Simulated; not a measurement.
## Run report: C, single-point calculation

System: C (3 atoms in the cell).
Method: DFT, PBE, plane waves, PAW, no spin polarisation.

The structure was made by a generator, so it may or may not be a known phase. Some settings of this run were made unusual or wrong on purpose. Figures and captions count atoms from 1; the log counts them from 0 in places.

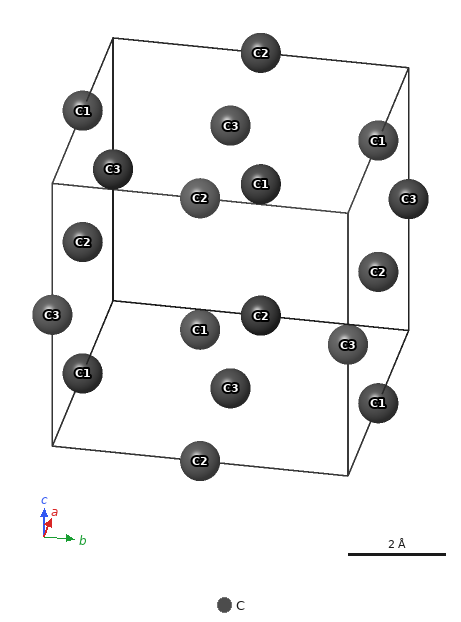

Fig. 1: The structure (ball-and-stick view of the cell 2 times as large as that of the calculation, set on its symmetry axes, seen at an oblique angle; atoms are numbered from 1 in the order of the input). An atom can appear more than once, as a periodic image.

The input
```yaml
crystal:
  lattice:
    - [-3.13909077, 3.13909077, 3.13909077]
    - [3.13909077, -3.13909077, 3.13909077]
    - [3.13909077, 3.13909077, -3.13909077]
  atoms:
    - { symbol: C, position: [0.0, 0.5, 0.5] }
    - { symbol: C, position: [0.5, 0.0, 0.5] }
    - { symbol: C, position: [0.5, 0.5, 0.0] }
basis:
  ecutwfc: 420
kpoints:
  mp_grid: { grid: [20, 20, 20] }
hamiltonian:
  xc: pbe
scf:
  occupations: { method: gaussian, width: 0.1 }
  max_iter: 75
output:
  forces: true
  eigenvalues: true
  stress: true
```

Command:
```bash
dft run input.yaml --threads 1 --pin off --max-ram 2560MiB --backend cpu --events-out ev --progress --plain --runs-dir out
```

Output
```
Engine: dft, x86_64-unknown-linux-gnu
Pseudopotentials: kind: paw
Pseudopotential: C, paw, valence charge 4, recommended cutoff 420 eV (normal), C.paw
Functional definition: PBE
  parameter kappa = 0.804
  parameter beta = 0.06672455060314922
  exchange = pbe_x(kappa = kappa, mu = beta*pi^2/3)
  correlation = pbe_c(beta = beta)
Crystal: 3 atoms, lattice volume = 123.729 Å³
Basis set: ecut = 420 eV, 2491 PW (Γ), exchange–correlation on 80×80×80 points (8 copies of the dense FFT grid, shifted against one another)
Bands: 10, of which v1, the nominal top of the filled ones, is band 6 counted from 1 (5 counted from 0)
Symmetry: 48 space group operations
Space group: Im-3m (ITA 229), of the structure as read, at distance tolerance 5.0e-5 Å
k-points: 256 of 8000
Non-local potential: C, projectors of the file, l = 0: 2, l = 1: 2, l = 2: 1
PAW form: soft (Blöchl's): semilocal exchange-correlation on the pseudo side does not see the compensation charge
PAW one-centre angular grid: C, 110 points (default); XC on 64 Gauss nodes
Initial density: superposition of atomic densities (neutral atoms: chi_scale 0, normalization atom), corrected by the library's trained network
Initial wavefunctions: pseudopotential atomic-orbital guess
Functional: x = pbe(κ = 0.804, μ = 0.2195149727645171), c = pbe(β = 0.06672455060314922)
SCF iter   1: F=—  HF=-729.896183 eV  |F-HF|=—  |Δ(HF+E_count)|=         —  Δρ=4.55e-3  dr2=1.76e-2  ethr=1.77e-3  ⟨swp⟩=4.7  Hψ=12330  notcnv=0
preconditioner: auto → LDOS  [metal: Δε(μ)=0.002 eV  Ē_g=4.835 eV  σ=0.100 eV  W_gap=0.01  n_scr=12 (ndim 8)  ℏωp=11.6 eV  f_vac=0.127  D(μ)=5.32/eV (n_scr^D=42)  β→1.0]
SCF iter   2: F=—  HF=-729.900659 eV  |F-HF|=—  |Δ(HF+E_count)|=   4.48e-3  Δρ=2.02e-3  dr2=2.04e-3  ethr=1.47e-4  ⟨swp⟩=2.3  Hψ=5538  notcnv=0
SCF iter   3: F=—  HF=-729.901240 eV  |F-HF|=—  |Δ(HF+E_count)|=   5.81e-4  Δρ=4.00e-4  dr2=2.79e-4  ethr=1.70e-5  ⟨swp⟩=1.0  Hψ=2560  notcnv=0
SCF iter   4: F=—  HF=-729.901302 eV  |F-HF|=—  |Δ(HF+E_count)|=   6.19e-5  Δρ=8.03e-5  dr2=1.49e-5  ethr=2.33e-6  ⟨swp⟩=2.8  Hψ=4122  notcnv=0
SCF iter   5: F=—  HF=-729.901302 eV  |F-HF|=—  |Δ(HF+E_count)|=   4.40e-7  Δρ=1.66e-5  dr2=3.50e-7  ethr=1.24e-7  ⟨swp⟩=3.0  Hψ=4268  notcnv=0
SCF iter   6: F=-729.901302 eV  HF=-729.901302 eV  |F-HF|=3.12e-9  |Δ(HF+E_count)|=   2.33e-8  Δρ=9.70e-7  dr2=1.45e-9  ethr=8.33e-10  ⟨swp⟩=5.0  Hψ=12257  notcnv=0
SCF 1 converged in 6 iterations: F = -729.901302 eV  dr2 = 1.45e-9
  greatest PAW one-centre occupation: 0.776 electrons in one spin orbital (limit 2), on the C atom at site 2 (counted from 0), in its partial waves of l = 0
SCF converged after 6 iterations
Free energy (F): -729.901302 eV
Harris-Foulkes:  -729.901302 eV  (|F-HF|=3.12e-9)
Internal energy: -729.874307 eV  (E = F + TS)
E sigma→0 (E₀):  -729.887804 eV
Entropy (-TS):   -0.026995 eV (-8.998 meV/atom)
Fermi energy:    -3.017358 eV
--- Per-component energies (eV) ---
  E_band       = -89.011017
  E_kinetic    = 204.425873
  E_local      = -445.933838  (includes V_loc(G=0)·N_el)
  E_nonlocal   = 87.110950
  E_hartree    = 112.798936
  E_xc         = -122.743714
  E_vxc        = -149.357623  (∫ρ·V_xc dr)
  E_paw        = -290.512771  (= ΣΔE_a)
  E_vpaw       = -10.854671  (= ΣTr[D̂ρ^β])
  E_aug_tail   = -0.000001  (compensation charges beyond the density's cutoff)
  E_ewald      = -275.019741
  E_smearing   = -0.026995  (= −TS)
  E_closure    = 0.000000  (closes the sum)
  Σ components = -729.901302   (vs F -729.901302, Δ=0.00e0)
--- Forces (eV/Å), atoms counted from 1 ---
  atom   1  C     -0.00000000    -0.00000000     0.00000000
  atom   2  C      0.00000000    -0.00000000     0.00000000
  atom   3  C      0.00000000     0.00000000     0.00000000
  max |Σ_I F_I| component: 4.05e-30 eV/Å
--- Stress (GPa, compression-positive) ---
       -7.578002      -0.000000      -0.000000
        0.000000      -7.578002      -0.000000
        0.000000       0.000000      -7.578002
  P = ⅓ Tr σ = -7.5780 GPa (-75.780 kbar)
--- Band table (eV; the first three rows and the last of 256) ---
  k-point 0: bands = ["-12.0615", "-10.8615", "-10.8615", "-3.7506", "-3.7506", "-3.7506", "-2.7998", "-2.7998", "-2.7998", "-1.3111"]
  k-point 1: bands = ["-12.0553", "-10.8690", "-10.8630", "-3.7525", "-3.7387", "-3.7363", "-2.8093", "-2.8007", "-2.7956", "-1.3308"]
  k-point 2: bands = ["-12.0367", "-10.8912", "-10.8673", "-3.7593", "-3.7044", "-3.6950", "-2.8376", "-2.8046", "-2.7844", "-1.3898"]
  k-point 255: bands = ["-11.5714", "-11.5714", "-10.6071", "-4.1359", "-4.1359", "-4.1359", "-2.5944", "-2.5944", "-2.5944", "-1.3015"]
```

What the run reported

| quantity | value |
| --- | --- |
| outcome | converged |
| space group (tolerance 0.01 Å) | Im-3m (229) |
| electrons treated | 12 |
| free energy | −729.9013 eV |
| Fermi energy | −3.017 eV |
| gap on the k-point mesh | none (metallic) |
| pressure | −7.58 GPa |
| largest force (length of the vector) | under 0.001 eV/Å |
| hardware | 1 thread of Intel Xeon @ 2.50GHz (Skylake/Cascade Lake), 189 GiB of memory available, shared host |
| wall time | 26 s |
| peak memory | 0.6 GiB |

What went wrong

This input holds a deliberate fault: a lattice typed in bohr (`crystal.lattice`). Numbers in bohr are read as ångström, so the cell is 1.89 times too large and the atoms hardly bond. The run converged all the same; its numbers are those of the faulty input and shouldn't be used.
